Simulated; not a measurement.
## Run report: Sn$_{4}$O$_{11}$, geometry relaxation (part 1 of 3)

- system: Sn$_{4}$O$_{11}$ (slab, 30 atoms in the cell)
- method: DFT PBE+D3(BJ), scalar-relativistic, plane waves, PAW, no spin polarisation

The structure derives from an entry of the Crystallography Open Database. The input holds or restrains some coordinates. It belongs to a series of runs on one base structure; here: 2 O3 a cell, flat, over a top Sn site. Figures and captions count atoms from 1; the log counts them from 0 in places.

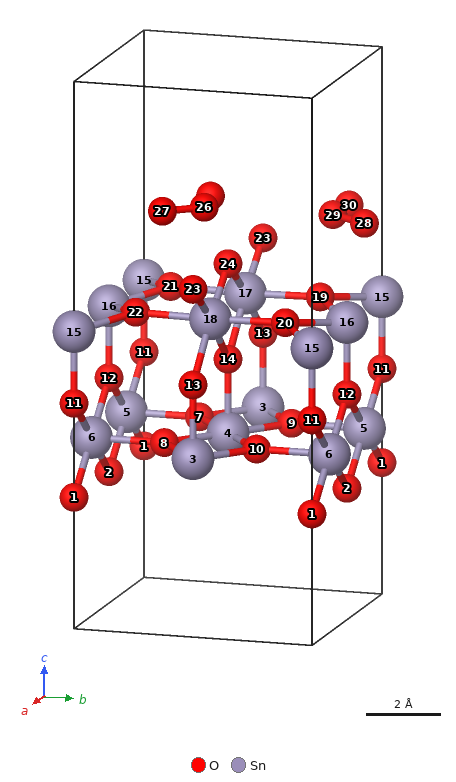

The starting structure (ball-and-stick view of the cell of the calculation, with the vacuum cut short, seen slightly off an axis; atoms are numbered from 1 in the order of the input).

### The input
```yaml
crystal:
  lattice:
    - [6.4600897544, 0.0, 0.0]
    - [0.0, 6.7788694381, 0.0]
    - [0.0, 0.0, 24.0167812915]
  atoms:
    - { symbol: O, position: [0.0, 0.0, 0.3331004227] }
    - { symbol: O, position: [0.5, 0.0, 0.3331004227] }
    - { symbol: Sn, position: [0.0, 0.5, 0.3877985636] }
    - { symbol: Sn, position: [0.5, 0.5, 0.3877985636] }
    - { symbol: Sn, position: [0.25, 0.0, 0.3877985636] }
    - { symbol: Sn, position: [0.75, 0.0, 0.3877985636] }
    - { symbol: O, position: [0.25, 0.3062105638, 0.3877985636] }
    - { symbol: O, position: [0.75, 0.3062105638, 0.3877985636] }
    - { symbol: O, position: [0.25, 0.6937894362, 0.3877985636] }
    - { symbol: O, position: [0.75, 0.6937894362, 0.3877985636] }
    - { symbol: O, position: [0.0, 0.0, 0.4424967045] }
    - { symbol: O, position: [0.5, 0.0, 0.4424967045] }
    - { symbol: O, position: [0.0, 0.5, 0.4736655427] }
    - { symbol: O, position: [0.5, 0.5, 0.4736655427] }
    - { symbol: Sn, position: [0.0, 0.0, 0.5260498983] }
    - { symbol: Sn, position: [0.5, 0.0, 0.5260498983] }
    - { symbol: Sn, position: [0.25, 0.5, 0.5355641604] }
    - { symbol: Sn, position: [0.75, 0.5, 0.5355641604] }
    - { symbol: O, position: [0.25, 0.8141517322, 0.5372087755] }
    - { symbol: O, position: [0.75, 0.8141517322, 0.5372087755] }
    - { symbol: O, position: [0.25, 0.1858482678, 0.5372087755] }
    - { symbol: O, position: [0.75, 0.1858482678, 0.5372087755] }
    - { symbol: O, position: [0.0, 0.5, 0.5848038308] }
    - { symbol: O, position: [0.5, 0.5, 0.5848038308] }
    - { symbol: O, position: [0.75, 0.5, 0.6784883247] }
    - { symbol: O, position: [0.9573481896, 0.5347295069, 0.6784883247] }
    - { symbol: O, position: [1.0800889573, 0.3951608895, 0.6784883247] }
    - { symbol: O, position: [1.25, 1.0, 0.6264413836] }
    - { symbol: O, position: [1.1331500853, 0.8331138347, 0.6264413836] }
    - { symbol: O, position: [0.9424639641, 0.8449165901, 0.6264413836] }
basis:
  ecutwfc: 420
kpoints:
  mp_grid: { grid: [3, 2, 1] }
hamiltonian:
  xc: pbe
  dispersion: d3bj
scf:
  occupations: { method: gaussian, width: 0.05 }
output:
  forces: true
  eigenvalues: true
  write_density: true
  write_potential: true
  elf: true
  volumetric_format: npy
relax:
  adjacent_minimum: "off"
  f_tol: 0.04
  max_steps: 100
  constraints: [{ sites: [0, 1, 2, 3, 4, 5, 6, 7, 8, 9, 10, 11] }]
efield:
  axis: 3
  dipole_correction: true
  ramp_width: 0.04
```

Hardware: 4 threads of Intel Xeon (Sapphire Rapids), 32 GiB of memory available, shared host.

Launch command:
```bash
dft run input.yaml --threads 4 --pin off --max-ram 10240MiB --backend cpu --events-out ev --progress --plain --runs-dir out
```

### Log
```
Engine: dft, x86_64-unknown-linux-gnu
Pseudopotentials: kind: paw
Pseudopotential: O, paw, valence charge 6, recommended cutoff 420 eV (normal), O.paw
Pseudopotential: Sn, paw, valence charge 14, recommended cutoff 420 eV (normal), Sn.paw
Functional definition: PBE
  parameter kappa = 0.804
  parameter beta = 0.06672455060314922
  exchange = pbe_x(kappa = kappa, mu = beta*pi^2/3)
  correlation = pbe_c(beta = beta)
Crystal: 30 atoms, lattice volume = 1051.745 Å³
Basis set: ecut = 420 eV, 20583 PW (Γ), exchange–correlation on 90×96×324 points (8 copies of the dense FFT grid, shifted against one another)
Bands: 152, of which v1, the nominal top of the filled ones, is band 122 counted from 1 (121 counted from 0)
Symmetry: 1 space group operations
Space group: P1 (ITA 1), of the structure as read, at distance tolerance 1.0e-4 Å
k-points: 4 of 6 (time reversal used)
Non-local potential: O, projectors of the file, l = 0: 2, l = 1: 2, l = 2: 1
Non-local potential: Sn, projectors of the file, l = 0: 2, l = 1: 2, l = 2: 2, l = 3: 2
PAW form: soft (Blöchl's): semilocal exchange-correlation on the pseudo side does not see the compensation charge
PAW one-centre angular grid: O, 110 points (default); XC on 64 Gauss nodes
PAW one-centre angular grid: Sn, 590 points (default); XC on 64 Gauss nodes
Initial density: superposition of atomic densities (neutral atoms: chi_scale 0, normalization atom), corrected by the library's trained network
Initial wavefunctions: pseudopotential atomic-orbital guess
Functional: x = pbe(κ = 0.804, μ = 0.2195149727645171), c = pbe(β = 0.06672455060314922)
SCF iter   1: F=—  HF=-60655.288899 eV  |F-HF|=—  |Δ(HF+E_count)|=         —  Δρ=1.04e-2  dr2=1.00e0  ethr=1.77e-3  p=-0.060 e·Å  D=-1.03e-2 V/Å  ΔV_dip=0.25 eV  dr2_dipole=1.20e-5  V_vac-E_F(+/−)=6.76/6.52 eV  ⟨swp⟩=7.0  Hψ=2710  notcnv=0  defer=53
efield: sawtooth ramp at fractional position 0.9858 (placed from the atoms, in the widest stretch of the axis that holds none; the zero of the levels goes with the place), width 0.0400; the density the first Hamiltonian is built on has a dipole p = -0.060 e·Å; the dipole correction subtracts the counter field D = -1.03e-2 V/Å, which shifts the + side's vacuum level by +0.25 eV against the − side's; the planar-averaged density in the ramp window peaks in size at 9.8e-6 e/Å³
preconditioner: auto → Resta (q_TF=auto, 2.139 Å⁻¹)  ε∞=2.0  [insulator: Δε(μ)=0.683 eV  Ē_g=17.545 eV  σ=0.050 eV  W_gap=1.00  n_scr=172 (ndim 8)  ℏωp=17.9 eV  f_vac=0.622  D(μ)=0.00/eV (n_scr^D=0)  ε∞_Penn≈2.0  vacuum switching on, ρ_ref=2.2e-2 e/Å³]
SCF iter   2: F=—  HF=-60655.253804 eV  |F-HF|=—  |Δ(HF+E_count)|=   3.51e-2  Δρ=1.29e-2  dr2=2.11e0  ethr=4.10e-4  p=-0.067 e·Å  D=-1.15e-2 V/Å  ΔV_dip=0.28 eV  dr2_dipole=7.38e-2  V_vac-E_F(+/−)=6.92/6.64 eV  ⟨swp⟩=3.0  Hψ=1228  notcnv=0  defer=97
preconditioner: auto → LDOS  [insulator: Δε(μ)=0.065 eV  Ē_g=17.601 eV  σ=0.050 eV  W_gap=0.63  n_scr=172 (ndim 8)  ℏωp=17.9 eV  f_vac=0.622  D(μ)=10.56/eV (n_scr^D=42)  ε∞_Penn≈2.0  β→1.0]
SCF iter   3: F=—  HF=-60655.086826 eV  |F-HF|=—  |Δ(HF+E_count)|=   1.67e-1  Δρ=4.17e-3  dr2=1.64e-1  ethr=4.10e-4  p=-0.073 e·Å  D=-1.26e-2 V/Å  ΔV_dip=0.30 eV  dr2_dipole=3.21e-4  V_vac-E_F(+/−)=6.91/6.61 eV  ⟨swp⟩=2.8  Hψ=853  notcnv=0  defer=97
SCF iter   4: F=—  HF=-60655.069847 eV  |F-HF|=—  |Δ(HF+E_count)|=   1.70e-2  Δρ=2.47e-3  dr2=5.58e-2  ethr=6.72e-5  p=-0.082 e·Å  D=-1.41e-2 V/Å  ΔV_dip=0.34 eV  dr2_dipole=1.09e-5  V_vac-E_F(+/−)=6.97/6.63 eV  ⟨swp⟩=2.0  Hψ=1196  notcnv=0  defer=97
SCF iter   5: F=—  HF=-60655.058567 eV  |F-HF|=—  |Δ(HF+E_count)|=   1.13e-2  Δρ=7.03e-4  dr2=5.22e-3  ethr=2.28e-5  p=-0.089 e·Å  D=-1.54e-2 V/Å  ΔV_dip=0.37 eV  dr2_dipole=4.67e-6  V_vac-E_F(+/−)=7.04/6.67 eV  ⟨swp⟩=2.0  Hψ=1007  notcnv=0  defer=97
SCF iter   6: F=—  HF=-60655.059759 eV  |F-HF|=—  |Δ(HF+E_count)|=   1.19e-3  Δρ=3.33e-4  dr2=1.16e-3  ethr=2.14e-6  p=-0.092 e·Å  D=-1.58e-2 V/Å  ΔV_dip=0.38 eV  dr2_dipole=6.07e-6  V_vac-E_F(+/−)=7.06/6.68 eV  ⟨swp⟩=2.0  Hψ=694  notcnv=0  defer=97
SCF iter   7: F=—  HF=-60655.060518 eV  |F-HF|=—  |Δ(HF+E_count)|=   7.59e-4  Δρ=1.41e-4  dr2=1.90e-4  ethr=4.75e-7  p=-0.094 e·Å  D=-1.61e-2 V/Å  ΔV_dip=0.39 eV  dr2_dipole=1.23e-6  V_vac-E_F(+/−)=7.07/6.69 eV  ⟨swp⟩=2.0  Hψ=747  notcnv=0  defer=97
SCF iter   8: F=—  HF=-60655.060808 eV  |F-HF|=—  |Δ(HF+E_count)|=   2.90e-4  Δρ=4.80e-5  dr2=2.20e-5  ethr=7.78e-8  p=-0.094 e·Å  D=-1.62e-2 V/Å  ΔV_dip=0.39 eV  dr2_dipole=6.47e-7  V_vac-E_F(+/−)=7.08/6.69 eV  ⟨swp⟩=2.0  Hψ=757  notcnv=0  defer=97
SCF iter   9: F=-60655.060892 eV  HF=-60655.060875 eV  |F-HF|=1.75e-5  |Δ(HF+E_count)|=   6.68e-5  Δρ=2.40e-5  dr2=8.02e-6  ethr=9.03e-9  p=-0.094 e·Å  D=-1.62e-2 V/Å  ΔV_dip=0.39 eV  dr2_dipole=5.35e-7  V_vac-E_F(+/−)=7.08/6.69 eV  ⟨swp⟩=32.2  Hψ=7639  notcnv=0
SCF 1 converged in 9 iterations: F = -60655.060892 eV  dr2 = 8.02e-6
  Residual-converged pass: ⟨swp⟩=1.0  Hψ=624  notcnv=0  max |occ|·‖R‖ = 6.8e-9 eV (tolerance 1.0e-8 eV)  dr2=8.02e-6  dr2_onsite=2.16e-7  max |Δocc| = 7.2e-19
  greatest PAW one-centre occupation: 0.996 electrons in one spin orbital (limit 2), on the Sn atom at site 14 (counted from 0), in its partial waves of l = 2
relax step   1: F+E_penalty+E_count = -60655.06089214 eV  Δ(F+E_penalty+E_count) = +0.000e0 eV  max|allowed force component| = 2.891e0 eV/Å  Δτ_max = 0.0000 Å  (9 SCF iters, dr2 threshold 4.00e-5 eV, accepted)
Initial density: handed on by an earlier stage of this run
Initial wavefunctions: those handed on with the density
iter 1 solved again at ethr=3.61e-4 eV; its pass at ethr=3.10e-3 eV (dr2=8.80e-1 eV) is discarded
SCF iter   1: F=—  HF=-60656.095042 eV  |F-HF|=—  |Δ(HF+E_count)|=         —  Δρ=1.52e-2  dr2=8.79e-1  ethr=3.61e-4  p=-0.094 e·Å  D=-1.62e-2 V/Å  ΔV_dip=0.39 eV  dr2_dipole=9.33e-3  V_vac-E_F(+/−)=7.13/6.74 eV  ⟨swp⟩=1.0  Hψ=2315  notcnv=0  defer=81
efield: sawtooth ramp at fractional position 0.9858 (handed on by an earlier solve), width 0.0400; the density the first Hamiltonian is built on has a dipole p = -0.094 e·Å; the dipole correction subtracts the counter field D = -1.62e-2 V/Å, which shifts the + side's vacuum level by +0.39 eV against the − side's; the planar-averaged density in the ramp window peaks in size at 1.2e-6 e/Å³
preconditioner: auto → Resta (q_TF=auto, 2.139 Å⁻¹)  ε∞=2.0  [insulator: Δε(μ)=0.207 eV  Ē_g=17.634 eV  σ=0.050 eV  W_gap=1.00  n_scr=172 (ndim 8)  ℏωp=17.9 eV  f_vac=0.620  D(μ)=0.17/eV (n_scr^D=0)  ε∞_Penn≈2.0  vacuum switching on, ρ_ref=2.3e-2 e/Å³]
SCF iter   2: F=—  HF=-60656.327424 eV  |F-HF|=—  |Δ(HF+E_count)|=   2.32e-1  Δρ=3.44e-2  dr2=3.44e1  ethr=3.60e-4  p=-0.001 e·Å  D=-1.20e-4 V/Å  ΔV_dip=0.00 eV  dr2_dipole=1.02e1  V_vac-E_F(+/−)=6.89/6.89 eV  ⟨swp⟩=2.5  Hψ=1023  notcnv=0  defer=81  recentre
preconditioner: auto → LDOS  [metal: Δε(μ)=0.031 eV  Ē_g=17.618 eV  σ=0.050 eV  W_gap=0.33  n_scr=172 (ndim 8)  ℏωp=17.9 eV  f_vac=0.620  D(μ)=37.14/eV (n_scr^D=294)  β→1.0]
SCF iter   3: F=—  HF=-60656.018489 eV  |F-HF|=—  |Δ(HF+E_count)|=   3.09e-1  Δρ=1.05e-2  dr2=4.63e-1  ethr=3.60e-4  p=-0.086 e·Å  D=-1.47e-2 V/Å  ΔV_dip=0.35 eV  dr2_dipole=7.38e-3  V_vac-E_F(+/−)=7.11/6.75 eV  ⟨swp⟩=2.0  Hψ=1098  notcnv=0  defer=95
SCF iter   4: F=—  HF=-60655.965472 eV  |F-HF|=—  |Δ(HF+E_count)|=   5.30e-2  Δρ=1.94e-3  dr2=4.11e-2  ethr=1.90e-4  p=-0.060 e·Å  D=-1.03e-2 V/Å  ΔV_dip=0.25 eV  dr2_dipole=4.80e-3  V_vac-E_F(+/−)=7.00/6.75 eV  ⟨swp⟩=2.0  Hψ=1021  notcnv=0  defer=95
SCF iter   5: F=—  HF=-60655.975931 eV  |F-HF|=—  |Δ(HF+E_count)|=   1.05e-2  Δρ=1.19e-3  dr2=2.39e-2  ethr=1.68e-5  p=-0.057 e·Å  D=-9.86e-3 V/Å  ΔV_dip=0.24 eV  dr2_dipole=4.14e-3  V_vac-E_F(+/−)=7.00/6.77 eV  ⟨swp⟩=2.0  Hψ=1053  notcnv=0  defer=97
SCF iter   6: F=—  HF=-60655.977016 eV  |F-HF|=—  |Δ(HF+E_count)|=   1.09e-3  Δρ=8.39e-4  dr2=1.51e-2  ethr=9.79e-6  p=-0.055 e·Å  D=-9.53e-3 V/Å  ΔV_dip=0.23 eV  dr2_dipole=3.60e-3  V_vac-E_F(+/−)=7.00/6.77 eV  ⟨swp⟩=2.0  Hψ=932  notcnv=0  defer=97
SCF iter   7: F=—  HF=-60655.976591 eV  |F-HF|=—  |Δ(HF+E_count)|=   4.25e-4  Δρ=6.33e-4  dr2=9.72e-3  ethr=6.20e-6  p=-0.052 e·Å  D=-8.96e-3 V/Å  ΔV_dip=0.22 eV  dr2_dipole=2.51e-3  V_vac-E_F(+/−)=7.00/6.78 eV  ⟨swp⟩=1.0  Hψ=536  notcnv=0  defer=97
SCF iter   8: F=—  HF=-60655.976166 eV  |F-HF|=—  |Δ(HF+E_count)|=   4.25e-4  Δρ=4.44e-4  dr2=4.82e-3  ethr=3.98e-6  p=-0.049 e·Å  D=-8.45e-3 V/Å  ΔV_dip=0.20 eV  dr2_dipole=1.33e-3  V_vac-E_F(+/−)=6.99/6.79 eV  ⟨swp⟩=1.0  Hψ=652  notcnv=0  defer=97
SCF iter   9: F=—  HF=-60655.976443 eV  |F-HF|=—  |Δ(HF+E_count)|=   2.77e-4  Δρ=2.31e-4  dr2=1.09e-3  ethr=1.97e-6  p=-0.046 e·Å  D=-7.90e-3 V/Å  ΔV_dip=0.19 eV  dr2_dipole=2.85e-4  V_vac-E_F(+/−)=6.98/6.80 eV  ⟨swp⟩=1.8  Hψ=570  notcnv=0  defer=97
SCF iter  10: F=—  HF=-60655.976636 eV  |F-HF|=—  |Δ(HF+E_count)|=   1.93e-4  Δρ=7.24e-5  dr2=5.97e-5  ethr=4.46e-7  p=-0.044 e·Å  D=-7.53e-3 V/Å  ΔV_dip=0.18 eV  dr2_dipole=2.73e-7  V_vac-E_F(+/−)=6.98/6.80 eV  ⟨swp⟩=2.2  Hψ=940  notcnv=0  defer=97
SCF iter  11: F=-60655.976669 eV  HF=-60655.976678 eV  |F-HF|=8.74e-6  |Δ(HF+E_count)|=   4.19e-5  Δρ=3.49e-5  dr2=3.43e-5  ethr=2.45e-8  p=-0.044 e·Å  D=-7.58e-3 V/Å  ΔV_dip=0.18 eV  dr2_dipole=1.16e-5  V_vac-E_F(+/−)=6.98/6.80 eV  ⟨swp⟩=29.2  Hψ=7336  notcnv=0
SCF 2 converged in 11 iterations: F = -60655.976669 eV  dr2 = 3.43e-5
[... from here on the iterations of each SCF are left out, up to the last one ...]
relax step   2: F+E_penalty+E_count = -60655.97666884 eV  Δ(F+E_penalty+E_count) = -9.158e-1 eV  max|allowed force component| = 1.791e0 eV/Å  Δτ_max = 0.1948 Å  (11 SCF iters, dr2 threshold 1.00e-4 eV, accepted)
[... from here on the SCF iterations and repeated set-up lines of each step are left out, up to the last step ...]
SCF 3 converged in 10 iterations: F = -60656.355230 eV  dr2 = 1.42e-5
relax step   3: F+E_penalty+E_count = -60656.35523044 eV  Δ(F+E_penalty+E_count) = -3.786e-1 eV  max|allowed force component| = 2.260e0 eV/Å  Δτ_max = 0.1950 Å  (10 SCF iters, dr2 threshold 1.00e-4 eV, accepted)
SCF 4 converged in 12 iterations: F = -60656.625005 eV  dr2 = 8.42e-6
relax step   4: F+E_penalty+E_count = -60656.62500460 eV  Δ(F+E_penalty+E_count) = -2.698e-1 eV  max|allowed force component| = 1.834e0 eV/Å  Δτ_max = 0.2000 Å  (12 SCF iters, dr2 threshold 1.00e-4 eV, accepted)
SCF 5 converged in 12 iterations: F = -60656.832456 eV  dr2 = 7.64e-5
relax step   5: F+E_penalty+E_count = -60656.83245641 eV  Δ(F+E_penalty+E_count) = -2.075e-1 eV  max|allowed force component| = 1.206e0 eV/Å  Δτ_max = 0.2000 Å  (12 SCF iters, dr2 threshold 1.00e-4 eV, accepted)
SCF 6 converged in 15 iterations: F = -60656.939423 eV  dr2 = 1.96e-5
relax step   6: F+E_penalty+E_count = -60656.93942319 eV  Δ(F+E_penalty+E_count) = -1.070e-1 eV  max|allowed force component| = 1.089e0 eV/Å  Δτ_max = 0.2000 Å  (15 SCF iters, dr2 threshold 1.00e-4 eV, accepted)
SCF 7 converged in 9 iterations: F = -60657.035952 eV  dr2 = 7.15e-5
relax step   7: F+E_penalty+E_count = -60657.03595213 eV  Δ(F+E_penalty+E_count) = -9.653e-2 eV  max|allowed force component| = 6.387e-1 eV/Å  Δτ_max = 0.2000 Å  (9 SCF iters, dr2 threshold 1.00e-4 eV, accepted)
SCF 8 converged in 10 iterations: F = -60657.083525 eV  dr2 = 1.22e-5
relax step   8: F+E_penalty+E_count = -60657.08352538 eV  Δ(F+E_penalty+E_count) = -4.757e-2 eV  max|allowed force component| = 7.270e-1 eV/Å  Δτ_max = 0.1942 Å  (10 SCF iters, dr2 threshold 1.00e-4 eV, accepted)
SCF 9 converged in 14 iterations: F = -60657.131897 eV  dr2 = 7.10e-6
relax step   9: F+E_penalty+E_count = -60657.13189662 eV  Δ(F+E_penalty+E_count) = -4.837e-2 eV  max|allowed force component| = 2.215e-1 eV/Å  Δτ_max = 0.2000 Å  (14 SCF iters, dr2 threshold 1.00e-4 eV, accepted)
SCF 10 converged in 15 iterations: F = -60657.142133 eV  dr2 = 2.79e-6
relax step  10: F+E_penalty+E_count = -60657.14213269 eV  Δ(F+E_penalty+E_count) = -1.024e-2 eV  max|allowed force component| = 6.907e-1 eV/Å  Δτ_max = 0.1951 Å  (15 SCF iters, dr2 threshold 4.55e-6 eV, accepted)
SCF 11 converged in 14 iterations: F = -60657.159340 eV  dr2 = 7.20e-6
relax step  11: F+E_penalty+E_count = -60657.15934019 eV  Δ(F+E_penalty+E_count) = -1.721e-2 eV  max|allowed force component| = 3.955e-1 eV/Å  Δτ_max = 0.1082 Å  (14 SCF iters, dr2 threshold 4.43e-5 eV, accepted)
SCF 12 converged in 9 iterations: F = -60657.175071 eV  dr2 = 2.29e-5
relax step  12: F+E_penalty+E_count = -60657.17507077 eV  Δ(F+E_penalty+E_count) = -1.573e-2 eV  max|allowed force component| = 2.130e-1 eV/Å  Δτ_max = 0.2000 Å  (9 SCF iters, dr2 threshold 5.13e-5 eV, accepted)
SCF 13 converged in 17 iterations: F = -60657.175362 eV  dr2 = 1.42e-6
relax step  13: F+E_penalty+E_count = -60657.17536217 eV  Δ(F+E_penalty+E_count) = -2.914e-4 eV  max|allowed force component| = 1.942e-1 eV/Å  Δτ_max = 0.2000 Å  (17 SCF iters, dr2 threshold 1.32e-5 eV, accepted)
SCF 14 converged in 9 iterations: F = -60657.183870 eV  dr2 = 7.96e-6
relax step  14: F+E_penalty+E_count = -60657.18387016 eV  Δ(F+E_penalty+E_count) = -8.508e-3 eV  max|allowed force component| = 4.809e-1 eV/Å  Δτ_max = 0.1202 Å  (9 SCF iters, dr2 threshold 1.09e-5 eV, accepted)
SCF 15 converged in 9 iterations: F = -60657.199065 eV  dr2 = 1.88e-5
relax step  15: F+E_penalty+E_count = -60657.19906464 eV  Δ(F+E_penalty+E_count) = -1.519e-2 eV  max|allowed force component| = 1.814e-1 eV/Å  Δτ_max = 0.2000 Å  (9 SCF iters, dr2 threshold 1.00e-4 eV, accepted)
SCF 16 converged in 15 iterations: F = -60657.204617 eV  dr2 = 1.81e-6
relax step  16: F+E_penalty+E_count = -60657.20461695 eV  Δ(F+E_penalty+E_count) = -5.552e-3 eV  max|allowed force component| = 3.347e-1 eV/Å  Δτ_max = 0.1564 Å  (15 SCF iters, dr2 threshold 4.68e-6 eV, accepted)
SCF 17 converged in 12 iterations: F = -60657.204379 eV  dr2 = 8.47e-6
relax step  17: F+E_penalty+E_count = -60657.20437922 eV  Δ(F+E_penalty+E_count) = +2.377e-4 eV  max|allowed force component| = 5.590e-1 eV/Å  Δτ_max = 0.1978 Å  (12 SCF iters, dr2 threshold 1.59e-5 eV, rejected (line search))
SCF 18 converged in 17 iterations: F = -60657.211895 eV  dr2 = 6.28e-8
relax step  18: F+E_penalty+E_count = -60657.21189473 eV  Δ(F+E_penalty+E_count) = -7.278e-3 eV  max|allowed force component| = 2.741e-1 eV/Å  Δτ_max = 0.0989 Å  (17 SCF iters, accepted)
SCF 19 converged in 11 iterations: F = -60657.220744 eV  dr2 = 1.60e-5
relax step  19: F+E_penalty+E_count = -60657.22074429 eV  Δ(F+E_penalty+E_count) = -8.850e-3 eV  max|allowed force component| = 2.277e-1 eV/Å  Δτ_max = 0.0972 Å  (11 SCF iters, dr2 threshold 5.04e-5 eV, accepted)
SCF 20 converged in 11 iterations: F = -60657.228896 eV  dr2 = 2.15e-5
relax step  20: F+E_penalty+E_count = -60657.22889639 eV  Δ(F+E_penalty+E_count) = -8.152e-3 eV  max|allowed force component| = 2.547e-1 eV/Å  Δτ_max = 0.1461 Å  (11 SCF iters, dr2 threshold 3.48e-5 eV, accepted)
SCF 21 converged in 12 iterations: F = -60657.232566 eV  dr2 = 1.37e-5
relax step  21: F+E_penalty+E_count = -60657.23256559 eV  Δ(F+E_penalty+E_count) = -3.669e-3 eV  max|allowed force component| = 3.237e-1 eV/Å  Δτ_max = 0.1655 Å  (12 SCF iters, dr2 threshold 4.48e-5 eV, accepted)
SCF 22 converged in 8 iterations: F = -60657.235369 eV  dr2 = 3.27e-5
```

Timing: the PBE+D3(BJ) relaxation behind this (30 atoms in its input) needed 17 min (wall time) on 4 threads of Intel Xeon Platinum 8488C (Sapphire Rapids). The machine was shared with other jobs. The program was a development build.
